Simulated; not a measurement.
**Run report: GaPdC₂N₂, single-point calculation**

The run: single-point calculation of GaPdC₂N₂ (6 atoms in the cell). Method and program: DFT PBE, scalar-relativistic, plane waves, PAW, spin-polarised.

The structure was made by a generator, so it may or may not be a known phase. Figures and captions count atoms from 1; the log counts them from 0 in places.

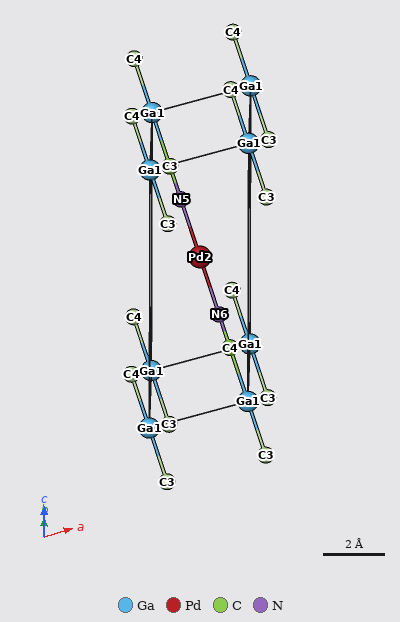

Fig. 1: The input geometry (ball-and-stick view of the cell of the calculation, seen at an oblique angle; neighbours outside the cell are drawn fainter; atoms are numbered from 1 in the order of the input). An atom can appear more than once, as a periodic image. Near neighbours in the periodic cell (some may lie outside the picture): Ga has 2 C at 1.90 Å; Pd has 2 N at 2.03 Å; C has 1 Ga at 1.90 Å and 1 N at 1.17 Å; N has 1 C at 1.17 Å and 1 Pd at 2.03 Å.

### Results in brief

```tsv
quantity	value
outcome	converged
space group (tolerance 0.01 Å)	P-1 (2)
electrons treated	49
free energy	−12020.6300 eV
Fermi energy	4.459 eV
gap on the k-point mesh	none (metallic)
net moment of the cell	0.35 μB
integrated absolute moment	0.36 μB
pressure	−4.23 GPa
largest force (length of the vector)	1.566 eV/Å
hardware	1 thread of AMD EPYC 7571, 16 GiB of memory available, shared host
wall time	71 s
peak memory	0.56 GiB
```

### Input file
```yaml
crystal:
  lattice:
    - [3.60797541, 0.0, 0.0]
    - [1.6596093, 3.46996496, 0.0]
    - [0.99539377, 1.0257847, 9.0970843]
  atoms:
    - { symbol: Ga, position: [0.0, 0.0, 0.0] }
    - { symbol: Pd, position: [0.5, 0.5, 0.5], spin: 1.0 }
    - { symbol: C, position: [0.18602826, 0.81397174, 0.81397174] }
    - { symbol: C, position: [0.81397174, 0.18602826, 0.18602826] }
    - { symbol: "N", position: [0.30082418, 0.69917582, 0.69917582] }
    - { symbol: "N", position: [0.69917582, 0.30082418, 0.30082418] }
basis:
  ecutwfc: 420
kpoints:
  mp_grid: { grid: [6, 6, 2] }
hamiltonian:
  xc: pbe
scf:
  occupations: { method: gaussian, width: 0.1 }
  lower_state_search: "off"
output:
  forces: true
  stress: true
  eigenvalues: true
  populations: true
magnetization:
  spin_polarized: true
```

Run as:
```bash
dft run input.yaml --threads 1 --pin off --max-ram 2560MiB --backend cpu --events-out ev --progress --plain --runs-dir out
```

### Output
```
Engine: dft, x86_64-unknown-linux-gnu
Pseudopotentials: kind: paw
Pseudopotential: Ga, paw, valence charge 13, recommended cutoff 420 eV (normal), Ga.paw
Pseudopotential: Pd, paw, valence charge 18, recommended cutoff 420 eV (normal), Pd.paw
Pseudopotential: C, paw, valence charge 4, recommended cutoff 420 eV (normal), C.paw
Pseudopotential: N, paw, valence charge 5, recommended cutoff 420 eV (normal), N.paw
Functional definition: PBE
  parameter kappa = 0.804
  parameter beta = 0.06672455060314922
  exchange = pbe_x(kappa = kappa, mu = beta*pi^2/3)
  correlation = pbe_c(beta = beta)
Crystal: 6 atoms, lattice volume = 113.891 Å³
Basis set: ecut = 420 eV, 2229 PW (Γ), exchange–correlation on 50×54×128 points (8 copies of the dense FFT grid, shifted against one another)
Bands: 31, of which v1, the nominal top of the filled ones, is band 25 counted from 1 (24 counted from 0)
Symmetry: 2 space group operations
Space group: P-1 (ITA 2), of the structure as read, at distance tolerance 4.8e-5 Å
Magnetic group: BNS 2.4 (UNI 4), of the structure as read, at distance tolerance 4.8e-5 Å
k-points: 40 of 72
Non-local potential: Ga, projectors of the file, l = 0: 2, l = 1: 2, l = 2: 3, l = 3: 1
Non-local potential: Pd, projectors of the file, l = 0: 2, l = 1: 2, l = 2: 2, l = 3: 1
Non-local potential: C, projectors of the file, l = 0: 2, l = 1: 2, l = 2: 1
Non-local potential: N, projectors of the file, l = 0: 2, l = 1: 2, l = 2: 1
PAW form: soft (Blöchl's): semilocal exchange-correlation on the pseudo side does not see the compensation charge
PAW one-centre angular grid: Ga, 590 points (default); XC on 64 Gauss nodes
PAW one-centre angular grid: Pd, 590 points (default); XC on 64 Gauss nodes
PAW one-centre angular grid: C, 110 points (default); XC on 64 Gauss nodes
PAW one-centre angular grid: N, 110 points (default); XC on 64 Gauss nodes
Initial density: superposition of atomic densities (chi_scale 0.1, normalization cell, long waves 73 % of neutral atoms (reshape's long-wave potential 1.73 eV rms, cloud 1.93 Å wide))
Starting moments: Σ|m| = 1 μB on 1 of 6 sites
Initial wavefunctions: pseudopotential atomic-orbital guess
Functional: x = pbe(κ = 0.804, μ = 0.2195149727645171), c = pbe(β = 0.06672455060314922)
SCF iter   1: F=—  HF=-12035.804433 eV  |F-HF|=—  |Δ(HF+E_count)|=         —  Δρ=1.66e-1 (↑1.66e-1 ↓1.61e-1)  dr2=4.29e2  dr2_m=7.67e-2  M=1.015 μB ∫|m|=1.293 μB  β_m=0.30  ethr=3.10e-3  ⟨swp⟩=5.9  Hψ=11019  notcnv=0
preconditioner: auto → Kerker (q_TF=auto, 2.371 Å⁻¹)  [metal: Δε(μ)=0.002 eV  Ē_g=7.634 eV  σ=0.100 eV  W_gap=0.01  n_scr=30 (ndim 8)  ℏωp=18.1 eV  f_vac=0.044  D(μ)=6.03/eV (n_scr^D=48)]
spin=Collinear: Kerker preconditioning applied to the charge; magnetization (m = ρ↑ − ρ↓) channel mixes plain (no charge-response kernel on spin).
SCF iter   2: F=—  HF=-12025.716604 eV  |F-HF|=—  |Δ(HF+E_count)|=    1.01e1  Δρ=8.99e-2 (↑5.08e-2 ↓8.99e-2)  dr2=2.37e1  dr2_m=5.77e-1  M=0.021 μB ∫|m|=0.092 μB  β_m=0.30  ethr=3.10e-3  ⟨swp⟩=4.0  Hψ=7096  notcnv=0  defer=63
SCF iter   3: F=—  HF=-12022.175306 eV  |F-HF|=—  |Δ(HF+E_count)|=    3.54e0  Δρ=5.48e-2 (↑2.97e-2 ↓5.48e-2)  dr2=9.50e0  dr2_m=2.68e-1  M=0.037 μB ∫|m|=0.103 μB  β_m=0.30  ethr=3.10e-3  ⟨swp⟩=2.7  Hψ=5562  notcnv=0  defer=105
SCF iter   4: F=—  HF=-12021.022236 eV  |F-HF|=—  |Δ(HF+E_count)|=    1.15e0  Δρ=3.17e-2 (↑3.17e-2 ↓2.41e-2)  dr2=4.78e0  dr2_m=7.62e-2  M=0.181 μB ∫|m|=0.226 μB  β_m=0.30  ethr=3.10e-3  ⟨swp⟩=2.7  Hψ=5595  notcnv=0  defer=135
SCF iter   5: F=—  HF=-12020.673467 eV  |F-HF|=—  |Δ(HF+E_count)|=   3.49e-1  Δρ=1.30e-2 (↑9.21e-3 ↓1.30e-2)  dr2=8.81e-1  dr2_m=4.16e-2  M=0.235 μB ∫|m|=0.252 μB  β_m=0.30  ethr=3.10e-3  ⟨swp⟩=2.4  Hψ=3997  notcnv=0  defer=101
SCF iter   6: F=—  HF=-12020.643995 eV  |F-HF|=—  |Δ(HF+E_count)|=   2.95e-2  Δρ=8.55e-3 (↑6.92e-3 ↓8.55e-3)  dr2=3.88e-1  dr2_m=2.10e-2  M=0.253 μB ∫|m|=0.267 μB  β_m=0.30  ethr=1.80e-3  ⟨swp⟩=1.0  Hψ=2487  notcnv=0  defer=101
SCF iter   7: F=—  HF=-12020.623725 eV  |F-HF|=—  |Δ(HF+E_count)|=   2.03e-2  Δρ=3.96e-3 (↑3.96e-3 ↓3.05e-3)  dr2=1.94e-2  dr2_m=1.04e-2  M=0.251 μB ∫|m|=0.266 μB  β_m=0.30  ethr=7.92e-4  ⟨swp⟩=1.6  Hψ=2430  notcnv=0  defer=101
SCF iter   8: F=—  HF=-12020.628022 eV  |F-HF|=—  |Δ(HF+E_count)|=   4.30e-3  Δρ=3.18e-3 (↑3.18e-3 ↓3.05e-3)  dr2=3.89e-2  dr2_m=5.73e-3  M=0.253 μB ∫|m|=0.267 μB  β_m=0.30  ethr=3.96e-5  ⟨swp⟩=2.6  Hψ=4428  notcnv=0  defer=103
Mixer restart at iter 8: flushing history
spin-set hold released at iteration 8 (site moments contracting): the magnetisation degrees of freedom join the quasi-Newton model from the next iteration; the mixer history was flushed
SCF iter   9: F=—  HF=-12020.627417 eV  |F-HF|=—  |Δ(HF+E_count)|=   6.05e-4  Δρ=2.18e-3 (↑1.63e-3 ↓2.18e-3)  dr2=4.01e-3  dr2_m=3.25e-3  M=0.263 μB ∫|m|=0.275 μB  β_m=0.38  ethr=3.96e-5  ⟨swp⟩=1.4  Hψ=2410  notcnv=0  defer=103
SCF iter  10: F=—  HF=-12020.628215 eV  |F-HF|=—  |Δ(HF+E_count)|=   7.98e-4  Δρ=1.40e-3 (↑1.20e-3 ↓1.40e-3)  dr2=3.13e-3  dr2_m=1.46e-3  M=0.266 μB ∫|m|=0.278 μB  β_m=0.55  ethr=8.18e-6  ⟨swp⟩=1.6  Hψ=2434  notcnv=0  defer=103
SCF iter  11: F=—  HF=-12020.629343 eV  |F-HF|=—  |Δ(HF+E_count)|=   1.13e-3  Δρ=6.03e-4 (↑6.03e-4 ↓4.20e-4)  dr2=1.03e-3  dr2_m=1.93e-4  M=0.282 μB ∫|m|=0.293 μB  β_m=0.84  ethr=6.39e-6  ⟨swp⟩=2.2  Hψ=3598  notcnv=0  defer=103
SCF iter  12: F=—  HF=-12020.629787 eV  |F-HF|=—  |Δ(HF+E_count)|=   4.43e-4  Δρ=4.59e-4 (↑3.85e-4 ↓4.59e-4)  dr2=3.66e-4  dr2_m=1.15e-4  M=0.303 μB ∫|m|=0.314 μB  β_m=0.91  ethr=2.11e-6  ⟨swp⟩=2.0  Hψ=4238  notcnv=0  defer=103
SCF iter  13: F=—  HF=-12020.629911 eV  |F-HF|=—  |Δ(HF+E_count)|=   1.25e-4  Δρ=2.51e-4 (↑1.86e-4 ↓2.51e-4)  dr2=8.35e-5  dr2_m=3.74e-5  M=0.325 μB ∫|m|=0.337 μB  β_m=0.95  ethr=7.47e-7  ⟨swp⟩=2.0  Hψ=4236  notcnv=0  defer=103
SCF iter  14: F=—  HF=-12020.629945 eV  |F-HF|=—  |Δ(HF+E_count)|=   3.38e-5  Δρ=1.23e-4 (↑1.23e-4 ↓1.04e-4)  dr2=9.09e-6  dr2_m=1.17e-5  M=0.337 μB ∫|m|=0.350 μB  β_m=0.98  ethr=1.70e-7  ⟨swp⟩=2.0  Hψ=4238  notcnv=0  defer=103
SCF iter  15: F=—  HF=-12020.629963 eV  |F-HF|=—  |Δ(HF+E_count)|=   1.75e-5  Δρ=4.91e-5 (↑4.91e-5 ↓3.81e-5)  dr2=4.51e-6  dr2_m=1.26e-6  M=0.345 μB ∫|m|=0.359 μB  β_m=0.90  ethr=1.86e-8  ⟨swp⟩=2.0  Hψ=4336  notcnv=0  defer=103
SCF iter  16: F=—  HF=-12020.629963 eV  |F-HF|=—  |Δ(HF+E_count)|=   4.08e-7  Δρ=2.68e-5 (↑2.68e-5 ↓2.23e-5)  dr2=1.16e-6  dr2_m=2.67e-7  M=0.347 μB ∫|m|=0.362 μB  β_m=0.79  ethr=9.20e-9  ⟨swp⟩=2.0  Hψ=4229  notcnv=0  defer=103
SCF iter  17: F=—  HF=-12020.629963 eV  |F-HF|=—  |Δ(HF+E_count)|=   3.76e-7  Δρ=1.08e-5 (↑1.08e-5 ↓9.23e-6)  dr2=1.52e-7  dr2_m=7.86e-8  M=0.348 μB ∫|m|=0.363 μB  β_m=0.89  ethr=2.36e-9  ⟨swp⟩=2.0  Hψ=4037  notcnv=0  defer=103
iter 18 did not close the SCF: its close was put off for a magnetic moment that had not settled (scf_convergence_deferred on its scf_iter line)
SCF iter  18: F=-12020.629963 eV  HF=-12020.629963 eV  |F-HF|=1.37e-8  |Δ(HF+E_count)|=   1.71e-7  Δρ=2.71e-6 (↑2.04e-6 ↓2.71e-6)  dr2=4.18e-8  dr2_m=1.14e-9  M=0.349 μB ∫|m|=0.364 μB  β_m=0.95  ethr=2.04e-10  ⟨swp⟩=11.0  Hψ=11200  notcnv=0
iter 19 did not close the SCF: its close was put off for a magnetic moment that had not settled (scf_convergence_deferred on its scf_iter line)
SCF iter  19: F=-12020.629963 eV  HF=-12020.629963 eV  |F-HF|=3.28e-8  |Δ(HF+E_count)|=   2.73e-8  Δρ=2.12e-6 (↑1.55e-6 ↓2.12e-6)  dr2=3.71e-8  dr2_m=2.86e-10  M=0.349 μB ∫|m|=0.364 μB  β_m=0.87  ethr=8.53e-11  ⟨swp⟩=2.0  Hψ=7511  notcnv=0
iter 20 did not close the SCF: its close was put off for a magnetic moment that had not settled (scf_convergence_deferred on its scf_iter line)
SCF iter  20: F=-12020.629963 eV  HF=-12020.629963 eV  |F-HF|=9.93e-9  |Δ(HF+E_count)|=  6.18e-11  Δρ=1.65e-6 (↑1.58e-6 ↓1.65e-6)  dr2=1.39e-8  dr2_m=2.31e-10  M=0.349 μB ∫|m|=0.364 μB  β_m=0.76  ethr=7.57e-11  ⟨swp⟩=2.6  Hψ=7214  notcnv=0
SCF iter  21: F=-12020.629963 eV  HF=-12020.629963 eV  |F-HF|=2.55e-10  |Δ(HF+E_count)|=  4.40e-10  Δρ=6.12e-7 (↑3.16e-7 ↓6.12e-7)  dr2=9.34e-10  dr2_m=8.27e-11  M=0.349 μB ∫|m|=0.364 μB  ethr=2.84e-11  ⟨swp⟩=2.0  Hψ=6319  notcnv=0
SCF 1 converged in 21 iterations: F = -12020.629963 eV  dr2 = 9.34e-10
  greatest PAW one-centre occupation: 0.999 electrons in one spin orbital (limit 2), on the Pd atom at site 1 (counted from 0), in its partial waves of l = 0
```

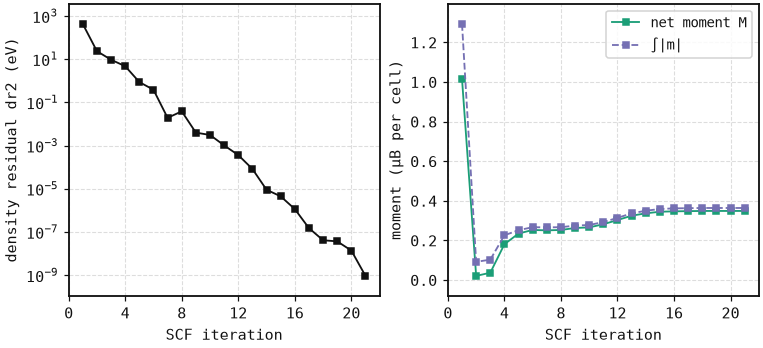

Fig. 2: Convergence of the self-consistent field: density residual dr2 and magnetic moment against the SCF iteration. The residual comes down, with one marked jump up, by a factor of about 2, at step 8. The net moment goes from 1.0 to 0.3 μB per cell.

```
SCF converged after 21 iterations
Magnetization: 0.3493 μB (24.6746 up, 24.3254 down)
Absolute magnetization: 0.3637 μB (∫|ρ↑−ρ↓|, with the PAW one-centre terms)
Spin contamination: 0.0163 ħ² per cell (⟨S²⟩ above its minimum at these occupations)
Per-site moments (μB) at R_I (Å): [(0.0021186847646906845, 0.7821000108708225), (0.22391037557880342, 0.837374982635461), (7.005971055528462e-5, 0.4826250069743497), (7.005971055526537e-5, 0.4826250069743494), (0.007585703416975353, 0.4826250069743497), (0.007585703416975305, 0.4826250069743494)]
Free energy (F): -12020.629963 eV
Harris-Foulkes:  -12020.629963 eV  (|F-HF|=2.55e-10)
Internal energy: -12020.615072 eV  (E = F + TS)
E sigma→0 (E₀):  -12020.622517 eV
Entropy (-TS):   -0.014891 eV (-2.482 meV/atom)
Fermi energy:    4.459332 eV
--- Per-component energies (eV) ---
  E_band       = -598.113877
  E_kinetic    = 1051.871236
  E_local      = -6485.983634  (includes V_loc(G=0)·N_el)
  E_nonlocal   = 794.812354
  E_hartree    = 2680.865920
  E_xc         = -441.425577
  E_vxc        = -524.049224  (∫ρ·V_xc dr)
  E_paw        = -6194.822197  (= ΣΔE_a)
  E_vpaw       = -796.495386  (= ΣTr[D̂ρ^β])
  E_aug_tail   = 0.000303  (compensation charges beyond the density's cutoff)
  E_ewald      = -3425.933477
  E_smearing   = -0.014891  (= −TS)
  E_closure    = 0.000000  (closes the sum)
  Σ components = -12020.629963   (vs F -12020.629963, Δ=0.00e0)
--- Forces (eV/Å), atoms counted from 1 ---
  atom   1  Ga     0.00000000     0.00000000     0.00000000
  atom   2  Pd     0.00000000     0.00000000     0.00000000
  atom   3  C     -0.16351529     0.52355512     1.04393018
  atom   4  C      0.16351529    -0.52355512    -1.04393018
  atom   5  N      0.15256044    -0.60518501    -1.43588955
  atom   6  N     -0.15256044     0.60518501     1.43588955
  max |Σ_I F_I| component: 0.00e0 eV/Å
--- Stress (GPa, compression-positive) ---
       -4.083463       0.440859       1.027430
        0.440859      -4.299329      -4.308369
        1.027430      -4.308369      -4.295401
  P = ⅓ Tr σ = -4.2261 GPa (-42.261 kbar)
--- Band table (eV; the first three rows and the last of 80) ---
  k-point 0 ↑: bands = ["-78.9987", "-45.2943", "-44.5111", "-44.4491", "-14.5077", "-14.4230", "-12.0663", "-11.7850", "-11.7717", "-11.7550", "-11.6667", "-5.8899", "-4.1294", "-3.6229", "-1.5575", "-0.4677", "-0.1841", "-0.1662", "-0.0053", "2.5440", "2.8362", "3.1085", "3.2636", "3.4187", "5.1075", "5.8779", "6.9489", "7.6310", "8.4192", "8.8745", "9.3140"]
  k-point 1 ↑: bands = ["-78.9987", "-45.2943", "-44.5111", "-44.4491", "-14.4739", "-14.4583", "-12.0642", "-11.7849", "-11.7717", "-11.7550", "-11.6667", "-5.7656", "-4.7439", "-2.6035", "-2.1391", "-0.4747", "-0.2154", "-0.1774", "0.0549", "2.5687", "2.8297", "3.0718", "3.2589", "3.4193", "5.0977", "6.2362", "7.2210", "7.3115", "7.9581", "8.7365", "9.6627"]
  k-point 2 ↑: bands = ["-78.9987", "-45.2944", "-44.5113", "-44.4498", "-14.4824", "-14.4083", "-12.0678", "-11.7841", "-11.7687", "-11.7542", "-11.6667", "-5.7456", "-4.2916", "-3.3772", "-1.6414", "-0.6618", "-0.4063", "-0.2338", "-0.0270", "2.6623", "2.8262", "3.1286", "3.3395", "3.4738", "4.9060", "5.7454", "6.9076", "7.2685", "8.2949", "8.9023", "9.7102"]
  k-point 39 ↓: bands = ["-78.7874", "-44.9472", "-44.3512", "-44.3147", "-14.3397", "-14.3233", "-12.0626", "-11.7819", "-11.7504", "-11.7444", "-11.6796", "-4.8376", "-4.5253", "-2.3018", "-1.8518", "-1.4331", "-1.0079", "-0.6090", "-0.3538", "2.3348", "2.8691", "3.2590", "3.8448", "4.1036", "4.8950", "5.8122", "6.0484", "6.8427", "6.9245", "9.4464", "9.5220"]
--- Löwdin populations: 6 sites ---
  site symbol       q [e]    m [muB]
     0     Ga     12.6916     0.0204
     1     Pd     17.1650     0.2529
     2      C      4.0374    -0.0057
     3      C      4.0374    -0.0057
     4      N      5.2916     0.0344
     5      N      5.2916     0.0344
  spilling = 0.009903 (of n_electrons = 49.000000)
```

### File populations.tsv
```
# site	symbol	l	j	q_up	q_dn
# orbitals = lowdin
# n_electrons = 49.000000
# spilling = 0.009903
0	Ga	0_4S	-	0.468514	0.464860
0	Ga	1_4P	-	0.905001	0.888200
0	Ga	2_3D	-	4.982524	4.982530
1	Pd	0_4S	-	0.997282	0.996977
1	Pd	1_4P	-	2.997720	2.997724
1	Pd	2_4D	-	4.713946	4.461303
2	C	0_2S	-	0.529481	0.528946
2	C	1_2P	-	1.486384	1.492629
3	C	0_2S	-	0.529481	0.528946
3	C	1_2P	-	1.486384	1.492629
4	N	0_2S	-	0.721395	0.709677
4	N	1_2P	-	1.941602	1.918964
5	N	0_2S	-	0.721395	0.709677
5	N	1_2P	-	1.941602	1.918964
```

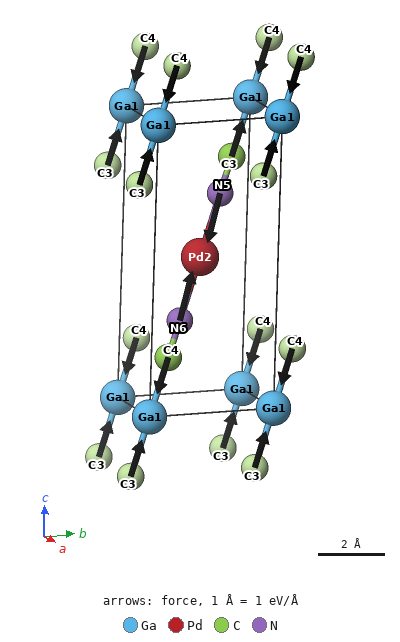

Fig. 3: Forces on the atoms as black arrows (ball-and-stick view of the cell of the calculation, seen slightly off an axis; neighbours outside the cell are drawn fainter; atoms are numbered from 1 in the order of the input). The largest act on N5, N6 (1.57 eV/Å); C3, C4 (1.18 eV/Å). The geometry is not a stationary point of this energy.

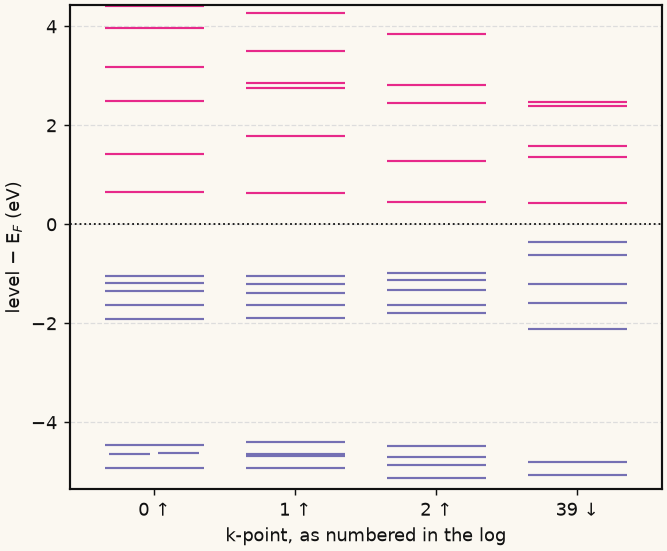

Fig. 4: Kohn–Sham levels near the Fermi level (dotted) at the few k-points that the log prints; levels within 0.02 eV of each other stand side by side. The system is metallic on the full mesh.
